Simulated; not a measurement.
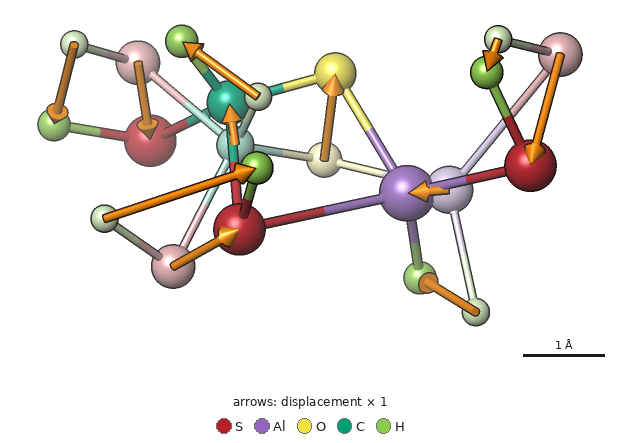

A relaxation of CH5AlOS3. The starting structure is drawn faded, the final one solid; orange arrows show the displacements, at their true length. The two geometries are superimposed by the best rigid fit.

The picture is a ball-and-stick view, seen at a tilt.

The run prepares the start of a later molecular dynamics calculation, from a guessed geometry.

Level of theory: RKS B3LYP-D4/STO-3G.

The input:
```yaml
crystal:
  periodic: [false, false, false]
  atoms:
    - { symbol: S, position_ang: [-0.314, -3.447, -0.0898] }
    - { symbol: Al, position_ang: [0.1707, -1.5977, 1.1543] }
    - { symbol: O, position_ang: [-0.8744, -0.0395, 1.0098] }
    - { symbol: C, position_ang: [-0.3018, 0.818, -0.0029] }
    - { symbol: S, position_ang: [0.9763, 1.8538, 0.6121] }
    - { symbol: S, position_ang: [-1.7524, 1.8883, -0.5235] }
    - { symbol: H, position_ang: [0.4639, -2.9525, -1.1659] }
    - { symbol: H, position_ang: [1.4936, -1.6151, 2.1011] }
    - { symbol: H, position_ang: [-0.0316, 0.2622, -0.8575] }
    - { symbol: H, position_ang: [1.2845, 2.3704, -0.623] }
    - { symbol: H, position_ang: [-1.0494, 2.4021, -1.5939] }
basis:
  gaussian: { orbitals: STO-3G }
hamiltonian:
  xc: b3lyp
  dispersion: d4
relax:
  f_tol: 0.02
  max_steps: 40
scf:
  lower_state_search: "off"
```

Command:
```bash
dft run input.yaml --threads 1 --pin off --max-ram 2048MiB --backend cpu --events-out ev --progress --plain --runs-dir out
```

**Describe the change and its energy.**

The atom that moves furthest after the best rigid fit is H10 (2.21 Å). By element the largest moves are H 2.21 Å, S 1.65 Å, O 1.26 Å, C 0.53 Å, Al 0.53 Å. Near-neighbour distances that change, for instance: Al2–S5 3.586 → 2.369 Å, C4–S5 1.756 → 1.999 Å, S1–Al2 2.281 → 2.121 Å, Al2–H8 1.627 → 1.494 Å. New bonds form, among them: Al2–S5 (3.59 → 2.37 Å). Bond angles that change, for instance: O3–C4–S6 103.1° → 115.5°, S5–C4–H9 114.1° → 105.0°, O3–C4–S5 113.1° → 104.4°. Among other motions, torsion angles change about O3–C4 by about 100°, C4–S5 by about 90°. Over 34 accepted moves (38 points after the start) the energy falls by 239.7 kJ/mol. The largest force component goes from 3.5 to 0.015 eV/Å. The line search rejected the trial steps at points 14, 28, 33, 37 of the run, counted from 0.

Limits of the set-up: STO-3G is a minimal basis, so the numbers are rough.

Run time: the B3LYP-D4/STO-3G relaxation behind this (11 atoms in its input) took 1.8 min of wall time on one thread of Arm Neoverse V2, with a peak memory of 0.14 GiB. The host was shared, so the time is rough. The program was a development build.
